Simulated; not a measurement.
# MgI2/MgI2 (1T bilayer): band gap by G0W0 on PBE, part 2 of 2

Wanted: the fundamental gap of MgI2/MgI2 (1T bilayer) with a many-body correction, and what it costs.

PBE, then G0W0 on it, plane waves, PAW. Known limits of the many-body steps: not at the basis limit; coarse mesh for a sheet; no spin-orbit coupling.

So far. Step 3 (The PBE band structure): The gap is indirect, with the least direct gap 0.41 eV higher.

## (4) The quasiparticle correction

G0W0 replaces the xc potential by the self-energy, built once from these orbitals. Only a window of levels is corrected, while the sums run over the empty bands that the input names.

This step: G0W0 on PBE, plane waves, PAW.

Contents of input.yaml:

```yaml
crystal:
  lattice:
    - [4.1287612914, 0.0, 0.0]
    - [-2.0643806457, 3.5756121646, 0.0]
    - [0.0, 0.0, 43.6]
  atoms:
    - { symbol: Mg, position: [0.0, 0.0, 0.4214988166] }
    - { symbol: I, position: [0.3333333333, 0.6666666667, 0.4599594424] }
    - { symbol: I, position: [0.6666666667, 0.3333333333, 0.382969113] }
    - { symbol: Mg, position: [0.6666666667, 0.3333333333, 0.5784963122] }
    - { symbol: I, position: [0.3333333333, 0.6666666667, 0.617030887] }
    - { symbol: I, position: [0.0, 0.0, 0.5400439297] }
  periodic: [true, true, false]
kpoints:
  mp_grid: { grid: [3, 3, 1] }
hamiltonian:
  xc: pbe
scf:
  occupations: { method: fixed }
  convergence: { dr2_threshold: 1.0e-10 }
gw:
  n_empty_bands: 949
  ecut_chi: 75.0
  qp_bands: [v2, c2]
  qp_kpoints: band_edges
  screening: { model: contour_deformation }
```

Launch:

```console
$ dft run input.yaml --threads 4 --pin off --max-ram 17510MiB --backend cpu --events-out ev --progress --plain --runs-dir out
```

Numbers of over 12 decimals in the logs are rounded to 6 here.

What it wrote:

```text
[...]
Crystal: 6 atoms, lattice volume = 643.660 Å³
Basis set: ecut = 420 eV, 12409 PW (Γ)
Bands: 53, of which v1, the nominal top of the filled ones, is band 44 counted from 1 (43 counted from 0)
Symmetry: 6 space group operations
[...]
k-points: 3 of 9 (time reversal used)
[...]
SCF iter   1: F=—  HF=-33905.285525 eV  |F-HF|=—  |Δ(HF+E_count)|=         —  Δρ=5.60e-4  dr2=5.11e-3  ethr=1.77e-3  ⟨swp⟩=8.7  Hψ=679  notcnv=0  defer=20
[...]
SCF iter  11: F=-33905.282277 eV  HF=-33905.282277 eV  |F-HF|=3.64e-10  |Δ(HF+E_count)|=  6.69e-10  Δρ=2.50e-8  dr2=5.05e-12  ethr=1.00e-12  ⟨swp⟩=45.7  Hψ=1255  notcnv=0
SCF 1 converged in 11 iterations: F = -33905.282277 eV  dr2 = 5.05e-12
[...]
G₀W₀ screening: q 1/3
[... further progress lines ...]
[...]
SCF converged after 11 iterations
Free energy (F): -33905.282277 eV
[...]
Internal energy: -33905.282277 eV  (E = F + TS)
E sigma→0 (E₀):  -33905.282277 eV
Fermi energy:    -6.294253 eV
[...]
--- Band table (eV) ---
  k-point 0: bands = [... 40 lower, -6.3486, -6.3486, -6.2943, -6.2943, -2.3511, -1.8631 (-1.8631°), -1.4074 (-1.4074°), -1.3439 (-1.3439°), ... 5 higher]
  k-point 1: bands = [... 40 lower, -7.0504, -6.7688, -6.7286, -6.6126, -2.3106, -2.1901, -0.9642, -0.7440, ... 5 higher]
  k-point 2: bands = [... 40 lower, -7.3210, -7.1424, -7.1329, -6.9626, -1.9587, -1.9035, -0.2476, 0.0283, ... 5 higher]
  ° read free of the cell's end (the report's vacuum.weakly_bound_levels)
--- G₀W₀: contour deformation, 6 samples at zero and on the imaginary axis and 1 off it, 9 q-points, 949 empty bands' worth ---
  eigenvalues of the whole cell's RPA ε∞ on this k-mesh (on a slab, of 1 + 4πα/V) = 1.2286, 2.3194, 2.3194; static W/v taken at q = 0 is 0.515974
  gw.qp_kpoints: band_edges: 3 of 3 stored k-points solved, in 1 pass; an edge of the gap read off the rows below is read off those points alone
    ik  band        ε_KS         Σx   Σc(E_QP)       V_xc       Z   E_QP_lin       E_QP  E_QP is
     0    43     -6.2943   -17.9449     1.7681   -15.0787  0.7866    -7.4111    -7.3923  root
     0    44     -6.2943   -17.9449     1.7681   -15.0787  0.7866    -7.4111    -7.3923  root
     0    45     -2.3511    -6.7902    -3.4087   -10.8558  0.8177    -1.6888    -1.6943  root
     0    46     -1.8631    -6.7380    -3.4530   -10.9549  0.8136    -1.0910    -1.0993  root
     1    43     -6.7286   -17.5249     1.8436   -14.5343  0.7828    -7.8978    -7.8755  root
     1    44     -6.6126   -17.6281     1.8106   -14.7039  0.7846    -7.7463    -7.7262  root
     1    45     -2.3106    -6.4259    -3.4771   -10.5927  0.8061    -1.6146    -1.6209  root
     1    46     -2.1901    -6.3068    -3.5081   -10.5162  0.8055    -1.4822    -1.4889  root
     2    43     -7.1329   -16.9568     1.8604   -13.9760  0.7822    -8.2743    -8.2532  root
     2    44     -6.9626   -17.1378     1.8057   -14.2231  0.7836    -8.0920    -8.0715  root
     2    45     -1.9587    -6.7923    -3.4126   -10.8967  0.8053    -1.2605    -1.2669  root
     2    46     -1.9035    -7.0071    -3.4365   -11.1626  0.8041    -1.1775    -1.1845  root
```

Run time: 11 min. Hardware: 4 threads of Arm Neoverse V1, shared host; peak memory 13 GiB.

Numbers from this step:

```
bands summed                                 : 993
plane waves in the screening matrix          : 895
q-points in the mesh                         : 9
G0W0 gap on the mesh                         : 5.698 eV
k of the valence top                         : 0, 0, 0
k of the conduction bottom                   : 0, 0, 0
starting gap on the mesh                     : 3.943 eV
Z at the valence top                         : 0.7866
Z at the conduction bottom                   : 0.8177
least direct G0W0 gap on the computed points : 5.698 eV
```

The gap on the mesh goes from 3.94 eV to 5.70 eV, a correction of +1.75 eV. Between the two edge states, bare exchange in place of the xc potential would open the gap by 6.93 eV, and correlation takes back 5.18 eV. The start differs from the 3.54 eV found before because this mesh misses an edge.

Limits: finite bands, cutoff and mesh; coarse mesh for a sheet; no spin-orbit coupling. v1 is the top filled band, c1 the lowest empty one. Levels before and after the correction, in eV, zero at the valence-band top of each column:

```
           conduction bottom  valence top
Kohn-Sham               3.94         0.00
     G0W0               5.70         0.00
```

```
             level  occupation  energy (eV)
Kohn-Sham  Γ v2-v1           2        0.000
Kohn-Sham     Γ c1           0        3.943
Kohn-Sham     Γ c2           0        4.431
     G0W0  Γ v2-v1           2        0.000
     G0W0     Γ c1           0        5.698
     G0W0     Γ c2           0        6.293
```

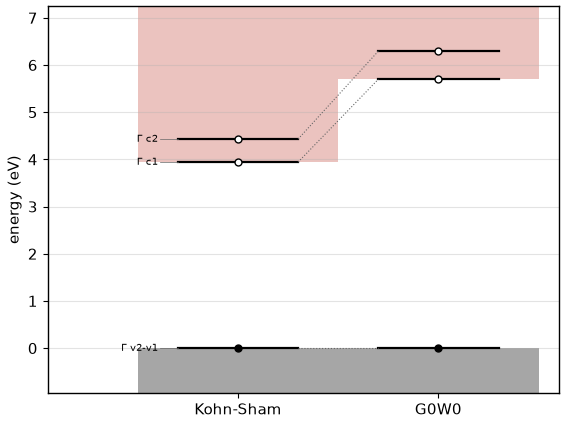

Levels before and after the correction. Shaded: valence and conduction bands. Filled marks are occupied levels, open marks empty ones.

How the two edges are built up, in eV (the quasiparticle level is the starting level plus Σx plus Σc less Vxc):

```csv
run,edge,start,Σx,Σc,Vxc,Z,QP
G0W0,valence top,-6.29,-17.94,1.77,-15.08,0.79,-7.39
G0W0,conduction bottom,-2.35,-6.79,-3.41,-10.86,0.82,-1.69
```

## (5) Spin-orbit coupling

Spin-orbit coupling can split or shift the edges; a non-collinear run measures by how much.

This step: DFT, PBE with spin-orbit coupling, plane waves, PAW.

input.yaml, the sections that differ from step 4:

```yaml
kpoints:
  mp_grid: { grid: [6, 6, 1] }
  band_path:
    path: [[0.0, 0.0, 0.0], [0.5, 0.0, 0.0], [0.3333333333, 0.3333333333, 0.0]]
    npoints: 1
scf:
  occupations: { method: fixed }
  n_extra_bands: 12
magnetization:
  noncollinear: true
  spin_orbit: true
output:
  eigenvalues: true
  forces: true
  stress: true
  write_density: true
  write_potential: true
  elf: true
  volumetric_format: npy
# crystal, hamiltonian: as in step 4
# gw: removed
```

What it wrote:

```text
[...]
non-collinear run that drives no moment, with spin-orbit: no starting moment large enough to seed its density (crystal.atoms[].spin), no starting occupations that ask for one, no magnetisation constraint and no magnetic field, so the semilocal B_xc is pinned to zero
Crystal: 6 atoms, lattice volume = 643.660 Å³
Basis set: ecut = 420 eV, 12409 PW (Γ), exchange–correlation on 60×60×600 points (8 copies of the dense FFT grid, shifted against one another)
Bands: 100, of which v1, the nominal top of the filled ones, is band 88 counted from 1 (87 counted from 0)
Symmetry: 6 space group operations + 6 with time reversal
[...]
k-points: 7 of 36 (time reversal used)
Projection manifold: j_resolved (fully-relativistic pseudo-atomic orbitals)
[...]
SCF iter   1: F=—  HF=-33918.050583 eV  |F-HF|=—  |Δ(HF+E_count)|=         —  Δρ=9.38e-3  dr2=1.06e0  dr2_m=0.00e0 (ungated)  ethr=1.23e-3  |M|=0.00e0 ∫|m|=0.00e0 μB  |m|>n=0.0e0 m-floor=0.0e0 τ_xc=0.0e0  β_m=0.30  ⟨swp⟩=2.0  Hψ=3897  notcnv=0  defer=56
[...]
spin=Noncollinear: Resta preconditioning applied to the charge; magnetization (m_x, m_y, m_z) channels mix plain (no charge-response kernel on spin).
SCF iter   2: F=—  HF=-33917.851684 eV  |F-HF|=—  |Δ(HF+E_count)|=   1.99e-1  Δρ=6.38e-3  dr2=4.10e-1  dr2_m=0.00e0 (ungated)  ethr=1.20e-3  |M|=0.00e0 ∫|m|=0.00e0 μB  |m|>n=0.0e0 m-floor=0.0e0 τ_xc=0.0e0  β_m=0.54  ⟨swp⟩=3.3  Hψ=728  notcnv=0  defer=56
[...]
site 1: m = (+0.0000, +0.0000, +0.0000) μB, |m| = 0.0000 μB  (R = 1.20 Å)
  site 2: m = (+0.0000, +0.0000, +0.0000) μB, |m| = 0.0000 μB  (R = 1.20 Å)
  site 3: m = (+0.0000, +0.0000, +0.0000) μB, |m| = 0.0000 μB  (R = 1.20 Å)
  site 4: m = (+0.0000, +0.0000, +0.0000) μB, |m| = 0.0000 μB  (R = 1.20 Å)
  site 5: m = (+0.0000, +0.0000, +0.0000) μB, |m| = 0.0000 μB  (R = 1.20 Å)
Free energy (F): -33917.787065 eV
[...]
Internal energy: -33917.787065 eV  (E = F + TS)
E sigma→0 (E₀):  -33917.787065 eV
Fermi energy:    -5.960488 eV
[...]
--- Forces (eV/Å), atoms counted from 1 ---
  atom   1  Mg     0.00000000     0.00000000    -0.02640333
  atom   2  I      0.00000000     0.00000000     0.00491482
  atom   3  I      0.00000000     0.00000000    -0.11405067
  atom   4  Mg     0.00000000     0.00000000     0.02627414
  atom   5  I      0.00000000     0.00000000     0.11418251
  atom   6  I      0.00000000     0.00000000    -0.00491981
  max |Σ_I F_I| component: 2.33e-6 eV/Å
--- 2D stress c σ (N/m, compression-positive) ---
        2.039309       0.000000       0.000000
        0.000000       2.039309       0.000000
        0.000000       0.000000       0.000000
  P = ½ c Tr σ = 2.0393 N/m
--- Band table (eV; the first three rows and the last of 7) ---
  k-point 0: bands = [... 84 lower, -6.0173, -6.0173, -5.9605, -5.9605, -2.3583, -2.3583, -1.8694 (-1.8694°), -1.8694 (-1.8694°), ... 8 higher]
  k-point 1: bands = [... 84 lower, -6.3280, -6.3147, -6.1640, -6.1582, -1.6204 (-1.6204°), -1.6154 (-1.6154°), -1.4999 (-1.4999°), -1.4954 (-1.4954°), ... 8 higher]
  k-point 2: bands = [... 84 lower, -6.5727, -6.5603, -6.3958, -6.3911, -2.3193, -2.3079, -2.2006, -2.1878, ... 8 higher]
  k-point 6: bands = [... 84 lower, -7.0504, -7.0267, -6.9576, -6.9091, -1.9739, -1.9734, -1.9142, -1.9037, ... 8 higher]
  ° read free of the cell's end (the report's vacuum.weakly_bound_levels)
[key lines of the parts left out:]
SCF converged after 9 iterations
Magnetization: |M| = 0.0000 μB,  M = (+0.0000, +0.0000, +0.0000) μB
```

Elapsed: 88 s, on 4 threads; peak memory 4.1 GiB.

This step gave:

| Item | Value |
| --- | --- |
| gap | 3.189 eV |
| valence top at | Γ |
| conduction bottom at | M |
| least direct gap | 3.602 eV |
| cell height | 43.6 Å |
| thickness between outer atoms | 10.21 Å |
| ionisation potential (top face) | 5.964 eV |
| electron affinity (top face) | 2.774 eV |

The gap stands −0.36 eV against PBE.

With spin-orbit coupling the PBE gap goes from 3.545 eV to 3.189 eV, a change of −0.356 eV, read at the same corners and edge points and on the mesh. Added to the G0W0 gap, 5.698 eV, it gives 5.342 eV.

## (6) Summary of results

| Item | Value |
| --- | --- |
| PBE gap | 3.54 eV, indirect |
| G0W0 gap on the mesh | 5.70 eV, from k = Γ to k = Γ |
| with the spin-orbit change | 5.34 eV |
| GW settings | 3×3×1 mesh, 949 empty bands, screening to 75 eV |
| known limits | not at the basis limit; coarse mesh for a sheet |

What this shows: The starting gap on the GW mesh lies 0.40 eV above that of the first step, which used other files or more points, so the gap over the zone is lower by roughly that much. The correction moves the gap on the mesh from 3.94 eV to 5.70 eV (+1.75 eV): the valence edge shifts by −1.10 eV and the conduction edge by +0.66 eV on the run's own scale; in a sheet such absolute shifts are far from their band limit. Z is 0.79 and 0.82 at the edges, as usual for well-defined quasiparticles. The GW step took 11 min, about 31 times the 21 s of the PBE step. The run is at finite bands, cutoff and mesh; with a second rung (427 bands and 41 eV gave 5.51 eV, 993 bands and 75 eV 5.70 eV), a line in one over the bands estimates the limit at 5.84 eV on this mesh. The mesh in the plane is coarse for a sheet; gap and any exciton binding can still move on denser ones.

[Paths, hosts, dates, memory and timing lines, banners, echoed tables and standing remarks are left out of the program output.]

[Logs are printed without paths, hosts, clocks, repeated set-up lines and the standing remarks that a program may print on its own settings, such as how far it seeks lower states.]

[Runs of the session that timed out or met a known fault of the program may be left out.]

[Cells called generated may have been cut or substituted from an entry of the Crystallography Open Database or the Materials Project.]

[Hosts, paths, dates, database ids (printed as entryN), source tags and the programs' standing remarks are cut or masked in the printed files.]
